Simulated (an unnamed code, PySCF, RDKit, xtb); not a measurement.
# MgSnH2Cl2O2: a search for the lowest isomer, part 2 of 2

Given the formula MgSnH2Cl2O2 and nothing else, which arrangement of the atoms is the most stable in the gas at 298.15 K, and what are its properties?

xtb, the unnamed code and PySCF; isolated molecules.

## Step 10: c264a at MP2/def2-TZVPP

The input, input.yaml:

```yaml
crystal:
  periodic: [false, false, false]
  atoms:
    - symbol: Cl
      position_ang: [-0.458009, 3.176862, 2.366921]
    - symbol: Cl
      position_ang: [-2.406746, 0.313428, -0.141012]
    - symbol: Mg
      position_ang: [-0.599594, 1.127017, 1.514536]
    - symbol: O
      position_ang: [-0.860741, -0.702056, 2.303472]
    - symbol: O
      position_ang: [0.601827, 0.005370, 0.359261]
    - symbol: Sn
      position_ang: [-0.784210, -1.606592, 0.380987]
    - symbol: H
      position_ang: [-1.520896, -1.000051, 2.942324]
    - symbol: H
      position_ang: [1.043556, 0.240436, -0.466789]
basis:
  gaussian:
    orbitals: def2-TZVPP
correlation:
  method: mp2
  frozen_orbitals: {Mg: 1, Sn: 4, H: 0, O: 1, Cl: 5}
```

Launch:

```console
$ dft run input.yaml --threads 2 --pin off --max-ram 4350MiB --events-out events.jsonl --progress --plain --runs-dir runs
```

Log, shortened:

```text
Warning: RAYON_NUM_THREADS=2 ignored (pool sized by the plan → 2); use --threads N
Functional definition: HF
  name "HF"
[...]
1810 factors; integrals over basis functions are off by at most 8.1e-4 eV
[...]
mean field -40361.24888437 eV, -1483.2485386635 hartree, gradient 1.5e-6 eV, S^2 0.000000; 0 other end points of the search recorded, 0 dependent functions left out
17 core orbitals not correlated: weight in the atoms' cores, before any rotation towards them, 1.000 or more for the frozen orbitals, at most 0.000 for the correlated occupied ones
reference -40361.24888437 eV, -1483.2485386635 hartree; 26, 26 occupied and 213, 213 virtual orbitals, 1810 factors
second order -37.51876053 eV of doubles, -0.00000000 eV of singles
Total energy: -40398.76764490 eV, -1484.6273276820 hartree
```

Wall time 6.9 s (2 threads of INTEL XEON PLATINUM 8581C at 2.10GHz (Emerald Rapids), shared host); peak memory 0.78 GiB.

## Step 11: c855b at CCSD(T)/def2-SVP

The input, input.yaml:

```yaml
crystal:
  periodic: [false, false, false]
  atoms:
    - {symbol: Cl, position_ang: [-1.015005, 2.306486, -0.875935]}
    - {symbol: Cl, position_ang: [0.008422, -0.584011, -2.347542]}
    - {symbol: Mg, position_ang: [-0.411145, 0.004894, 0.080318]}
    - {symbol: O, position_ang: [-1.167826, -0.867750, 1.448570]}
    - {symbol: O, position_ang: [1.464320, 0.692844, -0.111454]}
    - {symbol: Sn, position_ang: [1.178183, 1.640627, -1.999456]}
    - {symbol: H, position_ang: [-1.953326, -1.247288, 1.837567]}
    - {symbol: H, position_ang: [1.986184, 1.142031, 0.567580]}
basis:
  gaussian: {orbitals: def2-SVP}
magnetization: {spin_polarized: false}
correlation: {method: ccsd_t, frozen_orbitals: {Mg: 1, Sn: 4, H: 0, O: 1, Cl: 5}}
```

Launch:

```console
$ dft run input.yaml --threads 2 --pin off --max-ram 4350MiB --events-out events.jsonl --progress --plain --runs-dir runs
```

Log, shortened:

```text
Warning: RAYON_NUM_THREADS=2 ignored (pool sized by the plan → 2); use --threads N
[... 2 set-up lines as earlier in the session ...]
[...]
1171 factors; integrals over basis functions are off by at most 4.4e-4 eV
[...]
mean field -40344.83003096 eV, -1482.6451569298 hartree, gradient 3.2e-6 eV, S^2 0.000000; 0 other end points of the search recorded, 0 dependent functions left out
17 core orbitals not correlated: weight in the atoms' cores, before any rotation towards them, 1.000 or more for the frozen orbitals, at most 0.000 for the correlated occupied ones
reference -40344.83003096 eV, -1482.6451569298 hartree; 26, 26 occupied and 75, 75 virtual orbitals, 1171 factors
second order -21.24324029 eV of doubles, -0.00000000 eV of singles
cycle   1  -21.69536012 eV  change   -4.5e-1 eV  update   1.1e-1
[...]
cycle   9  -22.29585351 eV  change    2.1e-6 eV  update   4.4e-5
perturbative correction -0.51830853 eV, -0.0190474873 hartree
Total energy: -40367.64419300 eV, -1483.4835619208 hartree
```

Wall time 17 s (2 threads of INTEL XEON PLATINUM 8581C at 2.10GHz (Emerald Rapids), shared host); peak memory 0.72 GiB.

## Step 12: Putting it together

Energies in kcal/mol from c264a; G adds the thermal terms to the CCSD(T)/def2-SVP + MP2/def2-TZVPP - MP2/def2-SVP energy.

```
label                            SMILES     spin  r2SCAN-D4/def2-SVP, relaxed  HF/def2-SVP  MP2/def2-SVP  CCSD(T)/def2-SVP + MP2/def2-TZVPP - MP2/def2-SVP     G  share at equilibrium     T1
c264a  [Cl][Mg]12[OH][Sn]([OH]1)[Cl]2 ‡  singlet                          0.0          0.0           0.0                                               0.0   0.0               100.0 %  0.011
c855b  [OH][Mg]12[OH][Sn]([Cl]1)[Cl]2 ‡  singlet                         15.2         18.0          16.8                                              14.1  11.9               < 0.1 %  0.011
c441a    [OH][Sn]1[OH][Mg]([Cl])[Cl]1 ‡  singlet                         19.5         17.5          19.2                                              15.5  12.8               < 0.1 %  0.012
```

‡ marks the bonded skeleton alone, with all bonds drawn single: no Lewis structure was assigned that passes a check against the bond lengths.

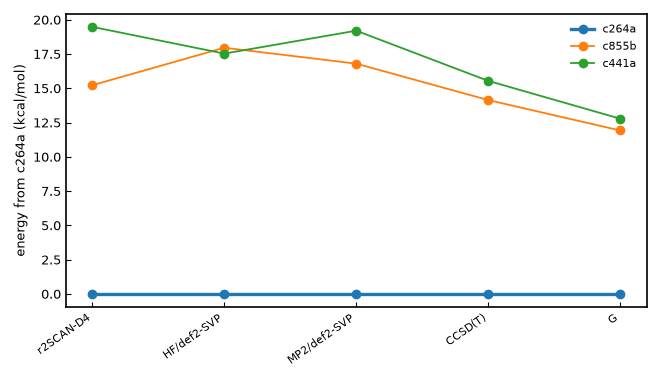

The finalists at each level, measured from c264a.

Lowest found: c264a, `[Cl][Mg]12[OH][Sn]([OH]1)[Cl]2` ‡, a singlet of point group Cs. Bond lengths: Cl1–Mg3 2.225 Å, Cl2–Mg3 2.582 Å, Mg3–O4 2.009 Å, Mg3–O5 2.009 Å, Cl2–Sn6 2.567 Å, O4–Sn6 2.126 Å, O5–Sn6 2.126 Å, O4–H7 0.966 Å, O5–H8 0.966 Å. Some angles: Cl1–Mg3–Cl2 125.5°, Cl1–Mg3–O4 134.2°, Cl1–Mg3–O5 134.2°, Cl2–Mg3–O4 82.8°, Cl2–Mg3–O5 82.8°, O4–Mg3–O5 78.2°.

```xyz
8

Cl   -0.4580    3.1769    2.3669
Cl   -2.4067    0.3134   -0.1410
Mg   -0.5996    1.1270    1.5145
O    -0.8607   -0.7021    2.3035
O     0.6018    0.0054    0.3593
Sn   -0.7842   -1.6066    0.3810
H    -1.5209   -1.0001    2.9423
H     1.0436    0.2404   -0.4668
```

‡ marks the bonded skeleton alone, with all bonds drawn single: no Lewis structure was assigned that passes a check against the bond lengths.

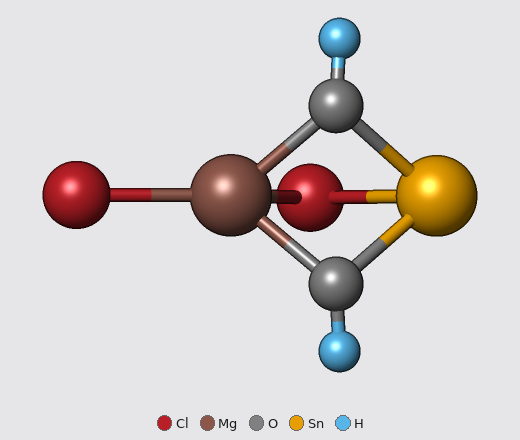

The lowest structure found, seen from a chosen angle (chlorine red, magnesium brown, oxygen grey, tin amber, hydrogen blue).

## Step 13: Density, orbitals and dipole (PBE0/def2-SVPD)

The input, input.yaml:

```yaml
crystal:
  periodic: [false, false, false]
  atoms:
    - {symbol: Cl, position_ang: [-0.458009, 3.176862, 2.366921]}
    - {symbol: Cl, position_ang: [-2.406746, 0.313428, -0.141012]}
    - {symbol: Mg, position_ang: [-0.599594, 1.127017, 1.514536]}
    - {symbol: O, position_ang: [-0.860741, -0.702056, 2.303472]}
    - {symbol: O, position_ang: [0.601827, 0.005370, 0.359261]}
    - {symbol: Sn, position_ang: [-0.784210, -1.606592, 0.380987]}
    - {symbol: H, position_ang: [-1.520896, -1.000051, 2.942324]}
    - {symbol: H, position_ang: [1.043556, 0.240436, -0.466789]}
basis:
  gaussian:
    orbitals: def2-SVPD
hamiltonian:
  xc: {name: PBE0}
output:
  forces: true
  orbitals: {seedname: orbitals}
```

Launch:

```console
$ dft run input.yaml --threads 2 --pin off --max-ram 4350MiB --events-out events.jsonl --progress --plain --runs-dir runs
```

Log, shortened:

```text
Warning: RAYON_NUM_THREADS=2 ignored (pool sized by the plan → 2); use --threads N
Functional definition: PBE0
  name "PBE0"
[...]
1673 factors; integrals over basis functions are off by at most 1.0e-3 eV
[...]
mean field -40428.50859144 eV, -1485.7202873080 hartree, gradient 3.0e-5 eV, S^2 0.000000; 0 other end points of the search recorded, 0 dependent functions left out
[...]
Atom 3 at    -0.860741    -0.702056     2.303472 Å, force    -0.222145    -0.144978     0.246115 eV/Å
Atom 4 at     0.601827     0.005370     0.359261 Å, force     0.190624     0.054762    -0.302630 eV/Å
Atom 5 at    -0.784210    -1.606592     0.380987 Å, force    -0.026232     0.020563    -0.012264 eV/Å
Atom 6 at    -1.520896    -1.000051     2.942324 Å, force     0.227589     0.137945    -0.215667 eV/Å
Atom 7 at     1.043556     0.240436    -0.466789 Å, force    -0.159551    -0.049385     0.299049 eV/Å
Dipole moment:     0.157401    -1.443254    -0.406717 e Å
```

Run time: 5.7 s. Hardware: 2 threads of INTEL XEON PLATINUM 8581C at 2.10GHz (Emerald Rapids), shared host; peak memory 0.6 GiB.

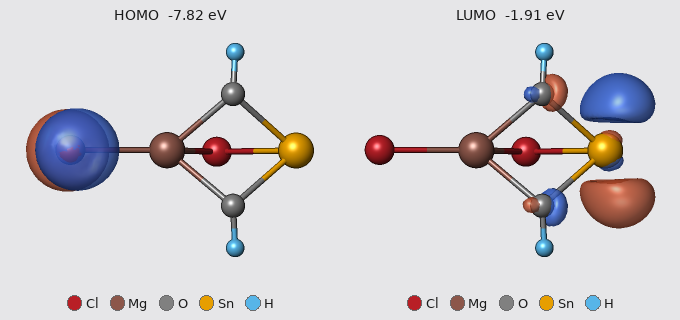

Frontier orbitals of this run, surfaces at ±0.2 Å^-3/2.

## Step 14: Frequencies after a tight-binding relaxation (GFN2-xTB)

The input, start.xyz:

```xyz
8
c264a
Cl    -0.458009     3.176862     2.366921
Cl    -2.406746     0.313428    -0.141012
Mg    -0.599594     1.127017     1.514536
O     -0.860741    -0.702056     2.303472
O      0.601827     0.005370     0.359261
Sn    -0.784210    -1.606592     0.380987
H     -1.520896    -1.000051     2.942324
H      1.043556     0.240436    -0.466789
```

Launch:

```console
$ xtb start.xyz --gfn 2 --ohess tight
```

Log, shortened:

```text
[...]
         ::                     SUMMARY                     ::
         :::::::::::::::::::::::::::::::::::::::::::::::::::::
         :: total energy             -21.153987561656 Eh    ::
         :: gradient norm              0.000041539020 Eh/a0 ::
         :: HOMO-LUMO gap              3.904799183349 eV    ::
         ::.................................................::
         :: SCC energy               -21.196487601448 Eh    ::
         :: -> isotropic ES            0.142157702360 Eh    ::
         :: -> anisotropic ES         -0.004878076051 Eh    ::
         :: -> anisotropic XC         -0.005412389224 Eh    ::
         :: -> dispersion             -0.007806448421 Eh    ::
         :: repulsion energy           0.042500039792 Eh    ::
         :: add. restraining           0.000000000000 Eh    ::
         :: total charge               0.000000000000 e     ::
         :::::::::::::::::::::::::::::::::::::::::::::::::::::
[...]
          | TOTAL ENERGY              -21.153987561649 Eh   |
          | TOTAL ENTHALPY            -21.115716837427 Eh   |
          | TOTAL FREE ENERGY         -21.165155146223 Eh   |
          | GRADIENT NORM               0.000041541919 Eh/α |
[...]
```

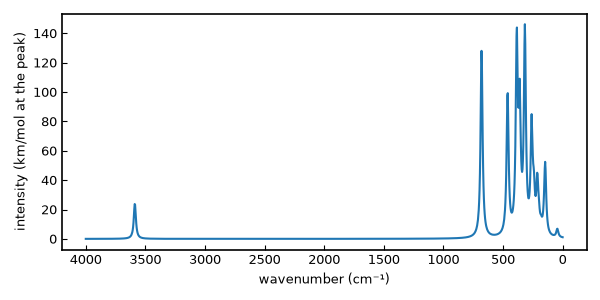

Harmonic infrared spectrum, unscaled, lines broadened by 10 cm⁻¹.

## Step 15: Electronic excitations (TD-B3LYP/def2-SVPD)

An in-house driver calls PySCF's response routines at TD-B3LYP/def2-SVPD; it has no typed input.

Log:

```text
coarse grid: 42200 points
cycle   1  E = -1473.0364258962  dE = -9.629e+00  |g| = 4.137e+00  |ddm| = 1.663e+01
cycle   2  E = -1208.3672124235  dE =  2.647e+02  |g| = 1.498e+01  |ddm| = 7.836e+01
cycle   3  E = -1360.8504330077  dE = -1.525e+02  |g| = 1.515e+01  |ddm| = 6.190e+01
cycle   4  E = -1451.9686899119  dE = -9.112e+01  |g| = 9.391e+00  |ddm| = 2.893e+01
cycle   5  E = -1483.5255972473  dE = -3.156e+01  |g| = 2.299e+00  |ddm| = 8.583e+00
cycle   6  E = -1485.3598985166  dE = -1.834e+00  |g| = 2.040e+00  |ddm| = 5.917e+00
cycle   7  E = -1486.3120657105  dE = -9.522e-01  |g| = 5.725e-01  |ddm| = 2.324e+00
cycle   8  E = -1486.3704760947  dE = -5.841e-02  |g| = 3.401e-01  |ddm| = 1.182e+00
cycle   9  E = -1486.4024729849  dE = -3.200e-02  |g| = 6.305e-02  |ddm| = 5.260e-01
cycle  10  E = -1486.4037559728  dE = -1.283e-03  |g| = 1.189e-02  |ddm| = 1.435e-01
cycle  11  E = -1486.4037939284  dE = -3.796e-05  |g| = 4.699e-03  |ddm| = 2.583e-02
cycle  12  E = -1486.4037995208  dE = -5.592e-06  |g| = 1.508e-03  |ddm| = 8.304e-03
final grid: 82232 points
cycle  13  E = -1486.4037219038  dE =  9.165e-07  |g| = 3.029e-03  |ddm| = 1.057e-02
cycle  14  E = -1486.4037169497  dE =  4.954e-06  |g| = 5.892e-03  |ddm| = 7.933e-03
cycle  15  E = -1486.4037237388  dE = -6.789e-06  |g| = 2.315e-04  |ddm| = 5.287e-03
cycle  16  E = -1486.4037237544  dE = -1.562e-08  |g| = 2.657e-05  |ddm| = 3.875e-04
cycle  17  E = -1486.4037237546  dE = -1.746e-10  |g| = 9.463e-06  |ddm| = 5.864e-05
converged SCF energy = -1486.4037237546

Static polarisability (au): isotropic 95.099, principal 84.058 91.224 110.016

Singlet excitations
state   eV       nm        f      main configurations
  1   4.8275    256.8   0.00006   H->L 1.00
  2   4.8589    255.2   0.00426   H-1->L 1.00
  3   5.0493    245.5   0.00203   H->L+1 1.00
  4   5.0664    244.7   0.00023   H-1->L+1 1.00
  5   5.4235    228.6   0.05955   H-2->L 0.91
  6   5.5214    224.6   0.00525   H-3->L 0.77, H-2->L+1 0.20
  7   5.6723    218.6   0.00260   H-3->L+1 0.86
  8   5.7457    215.8   0.00145   H-4->L 0.59, H-5->L 0.26, H-3->L+1 0.10

Triplet excitations (Tamm-Dancoff, eV): 4.4401 4.5955 4.8237
```

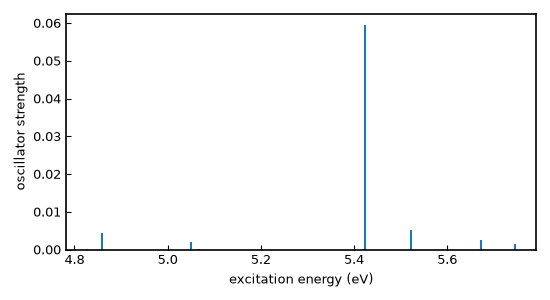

Vertical excitations as sticks.

The roots found:

```
excited state  energy (eV)  strength
            1        4.827    0.0001
            2        4.859    0.0043
            3        5.049    0.0020
            4        5.066    0.0002
            5        5.423    0.0595
            6        5.521    0.0053
            7        5.672    0.0026
            8        5.746    0.0014
```

## Step 16: The cation at the same geometry (PBE0/def2-SVPD)

The input, input.yaml:

```yaml
crystal:
  periodic: [false, false, false]
  atoms:
    - symbol: Cl
      position_ang: [-0.458009, 3.176862, 2.366921]
    - symbol: Cl
      position_ang: [-2.406746, 0.313428, -0.141012]
    - symbol: Mg
      position_ang: [-0.599594, 1.127017, 1.514536]
    - symbol: O
      position_ang: [-0.860741, -0.702056, 2.303472]
    - symbol: O
      position_ang: [0.601827, 0.005370, 0.359261]
    - symbol: Sn
      position_ang: [-0.784210, -1.606592, 0.380987]
    - symbol: H
      position_ang: [-1.520896, -1.000051, 2.942324]
    - symbol: H
      position_ang: [1.043556, 0.240436, -0.466789]
basis:
  gaussian:
    orbitals: def2-SVPD
total_charge: 1
magnetization:
  spin_polarized: true
  initial_magnetization: 1
hamiltonian:
  xc: {name: PBE0}
```

Launch:

```console
$ dft run input.yaml --threads 2 --pin off --max-ram 4350MiB --events-out events.jsonl --progress --plain --runs-dir runs
```

Log, shortened:

```text
Warning: RAYON_NUM_THREADS=2 ignored (pool sized by the plan → 2); use --threads N
[... 2 set-up lines as earlier in the session ...]
[...]
1671 factors; integrals over basis functions are off by at most 1.0e-3 eV
[...]
mean field -40418.61624157 eV, -1485.3567501556 hartree, gradient 9.8e-6 eV, S^2 0.755149; 9 other end points of the search recorded, 0 dependent functions left out
reference -40418.61629001 eV, -1485.3567519358 hartree; 43, 42 occupied and 126, 127 virtual orbitals, 1671 factors
Total energy: -40418.61629001 eV, -1485.3567519358 hartree
```

Run time: 61 s. Hardware: 2 threads of INTEL XEON PLATINUM 8581C at 2.10GHz (Emerald Rapids), shared host; peak memory 1 GiB.

Difference from the parent: 9.89 eV.

## Step 17: The anion at the same geometry (PBE0/def2-SVPD)

The input, input.yaml:

```yaml
crystal:
  periodic: [false, false, false]
  atoms:
    - {symbol: Cl, position_ang: [-0.458009, 3.176862, 2.366921]}
    - {symbol: Cl, position_ang: [-2.406746, 0.313428, -0.141012]}
    - {symbol: Mg, position_ang: [-0.599594, 1.127017, 1.514536]}
    - {symbol: O, position_ang: [-0.860741, -0.702056, 2.303472]}
    - {symbol: O, position_ang: [0.601827, 0.005370, 0.359261]}
    - {symbol: Sn, position_ang: [-0.784210, -1.606592, 0.380987]}
    - {symbol: H, position_ang: [-1.520896, -1.000051, 2.942324]}
    - {symbol: H, position_ang: [1.043556, 0.240436, -0.466789]}
basis:
  gaussian:
    orbitals: def2-SVPD
total_charge: -1
magnetization:
  spin_polarized: true
  initial_magnetization: 1
scf:
  lower_state_search: "off"
hamiltonian:
  xc: pbe0
```

Launch:

```console
$ dft run input.yaml --threads 2 --pin off --max-ram 4350MiB --events-out events.jsonl --progress --plain --runs-dir runs
```

Log, shortened:

```text
Warning: RAYON_NUM_THREADS=2 ignored (pool sized by the plan → 2); use --threads N
[... 2 set-up lines as earlier in the session ...]
[...]
1673 factors; integrals over basis functions are off by at most 1.0e-3 eV
[...]
mean field -40428.92868413 eV, -1485.7357254296 hartree, gradient 4.3e-6 eV, S^2 0.753178; 0 other end points of the search recorded, 0 dependent functions left out
reference -40428.92872721 eV, -1485.7357270129 hartree; 44, 43 occupied and 125, 126 virtual orbitals, 1673 factors
Total energy: -40428.92872721 eV, -1485.7357270129 hartree
Checks for a lower state left out: stability, starts, cluster_reference, orbital_swaps, neighbouring_geometries, increment
```

Run time: 7.2 s. Hardware: 2 threads of INTEL XEON PLATINUM 8581C at 2.10GHz (Emerald Rapids), shared host; peak memory 0.67 GiB.

Parent less the species with the added electron: 0.42 eV.

## Step 18: The triplet at the same geometry (PBE0/def2-SVPD)

The input, input.yaml:

```yaml
crystal:
  periodic: [false, false, false]
  atoms:
    - symbol: Cl
      position_ang: [-0.458009, 3.176862, 2.366921]
    - symbol: Cl
      position_ang: [-2.406746, 0.313428, -0.141012]
    - symbol: Mg
      position_ang: [-0.599594, 1.127017, 1.514536]
    - symbol: O
      position_ang: [-0.860741, -0.702056, 2.303472]
    - symbol: O
      position_ang: [0.601827, 0.005370, 0.359261]
    - symbol: Sn
      position_ang: [-0.784210, -1.606592, 0.380987]
    - symbol: H
      position_ang: [-1.520896, -1.000051, 2.942324]
    - symbol: H
      position_ang: [1.043556, 0.240436, -0.466789]
basis:
  gaussian:
    orbitals: def2-SVPD
magnetization:
  spin_polarized: true
  initial_magnetization: 2
hamiltonian:
  xc: {name: PBE0}
```

Launch:

```console
$ dft run input.yaml --threads 2 --pin off --max-ram 4350MiB --events-out events.jsonl --progress --plain --runs-dir runs
```

Log, shortened:

```text
Warning: RAYON_NUM_THREADS=2 ignored (pool sized by the plan → 2); use --threads N
[... 2 set-up lines as earlier in the session ...]
[...]
1673 factors; integrals over basis functions are off by at most 1.0e-3 eV
[...]
mean field -40424.13413734 eV, -1485.5595290851 hartree, gradient 9.5e-6 eV, S^2 2.004483; 9 other end points of the search recorded, 0 dependent functions left out
reference -40424.13418923 eV, -1485.5595309920 hartree; 44, 42 occupied and 125, 127 virtual orbitals, 1673 factors
Total energy: -40424.13418923 eV, -1485.5595309920 hartree
```

It took 30 s on 2 threads of INTEL XEON PLATINUM 8581C at 2.10GHz (Emerald Rapids), shared host; peak memory 0.93 GiB.

It lies 4.37 eV above the singlet.

## Step 19: What came out

This closing draws on all 2 parts.

| quantity | value |
| --- | --- |
| lowest structure found | [Cl][Mg]12[OH][Sn]([OH]1)[Cl]2 ‡, singlet, Cs |
| next finalist | [OH][Mg]12[OH][Sn]([Cl]1)[Cl]2 ‡, singlet, 11.9 kcal/mol higher in G |
| share at equilibrium, among the finalists | 100.0 % |
| funnel | 59 starts, 38 minima at GFN2-xTB, 13 screening runs, 6 relaxed, 3 ranked |
| harmonic wavenumbers, lowest and highest (r2SCAN-D4/def2-SVP) | 76 and 3873 cm⁻¹ |
| rotational constants, same geometry | 0.07548, 0.01954, 0.01749 cm⁻¹ |
| dipole moment (PBE0/def2-SVPD) | 7.24 D |
| HOMO energy (PBE0/def2-SVPD) | -7.82 eV |
| LUMO energy (PBE0/def2-SVPD) | -1.91 eV |
| HOMO–LUMO gap (PBE0/def2-SVPD) | 5.91 eV |
| lowest excitation (TD-B3LYP/def2-SVPD) | 4.83 eV (f = 0.000) |
| strongest of the states computed, same level | 5.42 eV (f = 0.060) |
| lowest triplet excitation, same level, Tamm-Dancoff | 4.44 eV |
| vertical ionisation energy | 9.89 eV |
| vertical electron affinity | 0.42 eV |
| vertical triplet less singlet | +4.37 eV |

In words: The lowest structure found is `[Cl][Mg]12[OH][Sn]([OH]1)[Cl]2` ‡. Among the finalists first place is clear (11.9 kcal/mol); structures outside the list aren't covered. r2SCAN-D4/def2-SVP, relaxed, HF/def2-SVP and MP2/def2-SVP already put its bonding pattern lowest among the structures in one piece. Spin-orbit coupling, which matters for elements this heavy, is left out. 5 minima inside the window were never screened. Lowest found is not proven lowest: the search is finite, and each finalist counts with one conformer. Patterns outside the rules of the enumeration were met only by chance. Bonds to the alkali or alkaline-earth atom are largely ionic, and its place along soft bends is ill-defined. The lowest isomer need not be the one that is made and kept in a bottle, which depends on barriers.

‡ marks the bonded skeleton alone, with all bonds drawn single: no Lewis structure was assigned that passes a check against the bond lengths.
